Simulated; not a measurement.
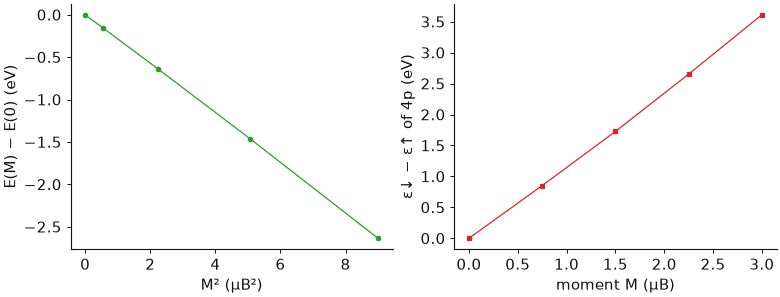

For Br²⁺ in [Ar] 3d10 4s2 4p3, the spin moment of the 4p shell is fixed at a series of values. The calculation used the in-house radial solver at this level: non-relativistic Kohn-Sham, TPSS, spin-polarised, spherical densities, point nucleus. The plot shows the energy and the exchange splitting.

Q: Describe both curves.

A: The energy falls with the moment, to −2.64 eV at M = 3 μB, the largest moment run, in line with Hund's first rule (at fractional spins the functional's fractional-spin error adds to the fall). A fit E = −I M²/4 gives an exchange integral I of about 1.2 eV, and the exchange splitting grows nearly in proportion to M, to 3.61 eV (1.2 eV per μB).

Time and hardware: 5 timed runs behind this took 0.15 to 0.17 s of wall time each (median 0.16 s), on one thread (processor not recorded).
